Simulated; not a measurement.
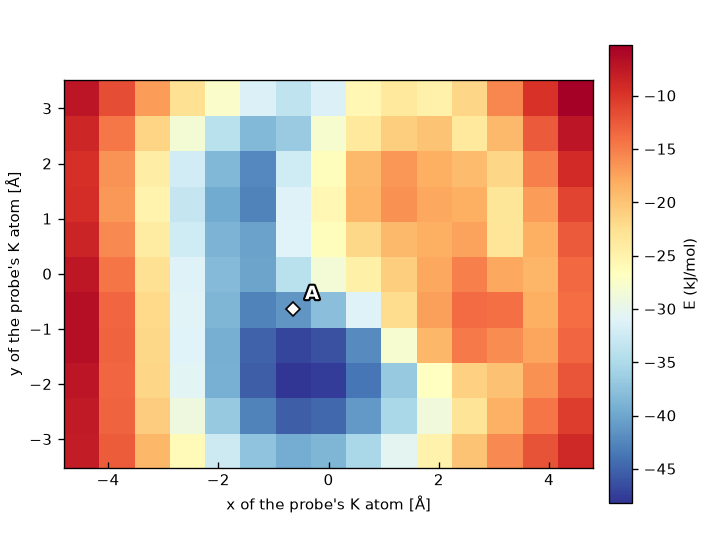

C₂H₆O₂Si (SMILES C[SiH2]C(=O)O) with the probe K+. The probe is moved over a plane parallel to the molecule's main plane, 3.50 Å above it. Coordinates scanned: (1) x of the probe's K atom; (2) y of the probe's K atom. Nothing is relaxed (molecule and probe rigid). Grid: 15 × 11 points. Energies: kJ/mol, counted from molecule and probe far apart, each relaxed in its own basis (no counterpoise correction). Energies and slopes of some neighbouring points disagree (a jump in structure or state, or too coarse a mesh). Level of theory: RKS CAM-B3LYP-D4/def2-SVP.

Drawn: one coloured cell a grid point, the point A.

Which way does the force act at A, and how strong is it?

Answer. A, at x of the probe's K atom = −0.64 Å, y of the probe's K atom = −0.64 Å, is not a stationary point. The computed force is 0.14 eV/Å in the plane, pointing down and left in the picture (components −0.05 and −0.13 eV/Å).

The run behind this (12 atoms in its input) needed 28 min on one thread of Arm Neoverse V2. The command was `dft run input.yaml --threads 1 --pin off --max-ram 2560MiB --backend cpu --events-out ev --progress --plain --runs-dir out`. The host was shared, so the time is rough. The program was a development build.
